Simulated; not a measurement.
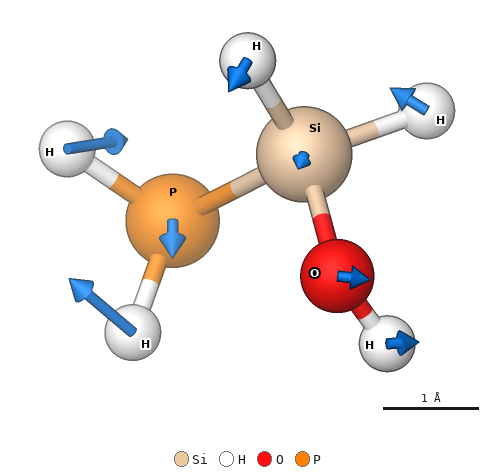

A relaxation of SiPH$_{5}$O. The starting structure is drawn; blue arrows show the displacements, at their true length. The two geometries are superimposed by the best rigid fit.

The picture is a ball-and-stick view, seen at a tilt.

It is one of the separated products of a reaction.

All numbers below come from RKS PBE0-D4/def2-TZVP.

Input file:
```yaml
crystal:
  periodic: [false, false, false]
  atoms:
    - {symbol: Si, position_ang: [-0.096466, 0.660975, 0.700245]}
    - {symbol: H, position_ang: [0.349686, -0.403359, 1.625483]}
    - {symbol: H, position_ang: [-1.568884, 0.663994, 0.486120]}
    - {symbol: O, position_ang: [0.276313, 2.049866, 1.538382]}
    - {symbol: P, position_ang: [0.969836, 0.683594, -1.300833]}
    - {symbol: H, position_ang: [-0.053660, 2.876397, 1.184711]}
    - {symbol: H, position_ang: [1.838332, -0.389529, -0.974352]}
    - {symbol: H, position_ang: [1.918916, 1.672156, -0.923354]}
basis:
  gaussian: {orbitals: def2-TZVP}
hamiltonian: {xc: pbe0, dispersion: d4}
relax: {f_tol: 0.005, max_steps: 200}
```

Run as
```bash
dft run in.yaml --threads 4 --pin off --events-out ev --progress --plain --max-ram 9574MiB
```

Atoms of which element are displaced furthest, and by how much?

Hydrogen: up to 0.98 Å, against 0.45 Å for phosphorus.

What did the optimiser do to the structure, and how much energy did it gain?

The largest moves after the best rigid fit, 0.98 Å, are those of H7 and H8. By element the largest moves are H 0.98 Å, P 0.45 Å, O 0.36 Å, Si 0.21 Å. Among the contacts that change: Si1–O4 1.664 → 1.648 Å, Si1–P5 2.268 → 2.255 Å. Bond angles that change, for instance: H3–Si1–O4 107.0° → 111.9°, H3–Si1–P5 109.8° → 105.9°, H2–Si1–H3 113.0° → 109.6°. Among other motions, groups turn about Si1–P5 by about 65°. After 20 accepted moves (24 points after the start) the energy has fallen by 13.4 kJ/mol. The largest force component goes from 0.91 to 0.0014 eV/Å. The line search rejected the trial steps at points 1, 7, 11, 15 of the run, counted from 0. The run took 26 s on 4 threads of Arm Neoverse V2, on a shared host.
